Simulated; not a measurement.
The calculation's input:

```
crystal:
  periodic: [false, false, false]
  atoms:
    - {symbol: C, position_ang: [1.215399, 0.831220, -0.683476]}
    - {symbol: B, position_ang: [1.185153, -0.537691, -1.453326]}
    - {symbol: Cl, position_ang: [-0.318440, -1.478652, -1.205965]}
    - {symbol: Cl, position_ang: [-2.323663, 0.992332, 1.265081]}
    - {symbol: Ga, position_ang: [-0.537969, 0.790596, 0.212763]}
    - {symbol: H, position_ang: [1.287740, 1.712228, -1.335557]}
    - {symbol: H, position_ang: [2.019930, 0.911380, 0.060081]}
    - {symbol: H, position_ang: [2.022560, -0.993167, -2.153191]}
basis:
  gaussian:
    orbitals: def2-TZVPD
total_charge: 1
hamiltonian:
  xc: {name: PBE0}
output:
  forces: true
  orbitals: {seedname: orbitals}
```

Command:

```sh
dft run input.yaml --threads 2 --pin off --max-ram 4350MiB --events-out events.jsonl --progress --plain --runs-dir runs
```

Geometry: B3LYP/6-31G*.

Method: isolated molecule in a Gaussian basis; Kohn-Sham density functional theory, functional PBE0.

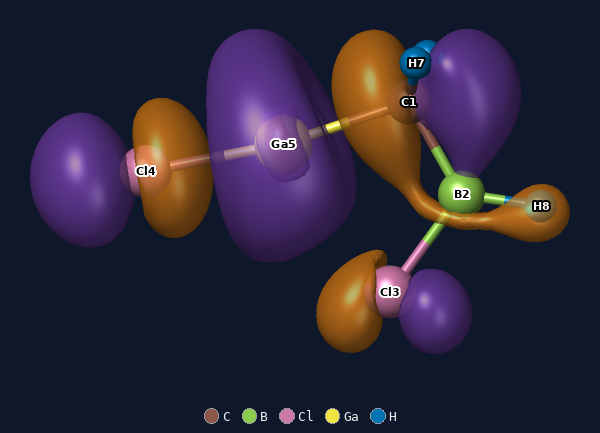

CH₃BCl₂Ga (charge +1). The LUMO at ±0.08 Å⁻³ᐟ² (orange and purple are the two phases), seen across its widest extent.

**Where does this orbital lie, and at what energy?**

By Hirshfeld shares it lies mainly on Ga5 (about 40 %), Cl4 (about 25 %), C1 (about 20 %) and Cl3 (about 5 %). Its energy is −6.97 eV.

Run time: the run behind this (8 atoms in its input) took 14 s of wall time on 2 threads of Intel Xeon Platinum 8488C (Sapphire Rapids). The host was shared, and the program was a development build.
